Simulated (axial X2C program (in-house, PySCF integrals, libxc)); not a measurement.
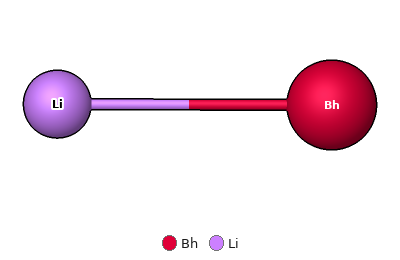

*The molecule at the reference distance of 2.890 Å.*

**BhLi: relativistic diatomic calculation**

BhLi, single determinant with M_S = 2 and |Λ| = 0. Level asked for: r2SCAN, spin-free X2C-1e, Bh dyall-cv3z, Li dyall-cv3z (cores contracted) (axial X2C program (in-house, PySCF integrals, libxc)).

**What the run reported**

- outcome: not converged in a step after the SCF shown
- largest ⟨S²⟩ along the curve: 6.65
- hardware: 1 thread of Intel Xeon @ 2.60GHz (Ice Lake), 24 GiB of memory available, shared host
- wall time: 5.4 s
- peak memory: 0.57 GiB

**What went wrong**

The SCF whose log is shown converged, but a later step did not. The run therefore gave no full result. ⟨S²⟩ reaches 6.65 where a pure state of this multiplicity has 6.00, so the determinant is spin-contaminated.

**The input**
```
{"zs": [107, 3], "q": 0, "bas": ["dyall-cv3z", "dyall-cv3z"], "levels": ["PBE0", "HF", "r2SCAN"], "cc": true, "r0": 2.74, "thr": -1.0, "nmax": 90, "npts": 10, "nst": 2, "ntry": 6}
```

The line is the task of a batch: nuclear charges, charge, bases, the levels to run, a first guess of the distance and further settings. This report covers r2SCAN without spin-orbit coupling. The log is that of the reference distance 2.89 Å.

The run was one of a batch that the task file lists, launched with:
```bash
python <driver script> task.json out
```

**The program's output**
```
spin-free X2C-1e  r2SCAN
basis functions 262  fitting functions 1127  grid points 5084
iter        total energy     max residual
   1     -41571.748625064     8.40e-01
   2     -41571.754475779     5.66e-03
   3     -41571.754485027     5.39e-02
   4     -41571.754711279     6.76e-03
   5     -41571.754718195     6.38e-03
   6     -41571.754734275     5.63e-04
   7     -41571.754736267     1.54e-04
   8     -41571.754736600     1.46e-04
   9     -41571.754736832     6.63e-05
  10     -41571.754736908     1.09e-05
  11     -41571.754736912     6.23e-06
converged
one-electron -56188.13771510  Coulomb 15211.95594333  exact exchange 0.00000000  xc functional -654.35008787  nuclear repulsion 58.77712274
```

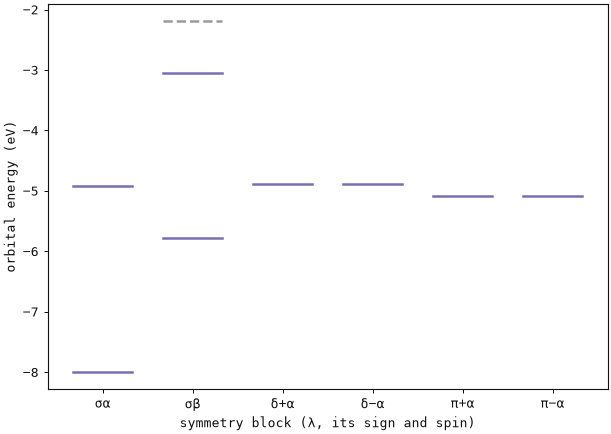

*Orbital energies near the frontier at 2.89 Å, filled (solid) and empty (dashed); a label such as π−α means λ = −1 and α spin.*

The highest filled orbital (σβ; 34 % Bh d, 32 % Li s) lies at −3.06 eV, the lowest empty one (σβ; 48 % Bh d, 25 % Li p) at −2.19 eV.
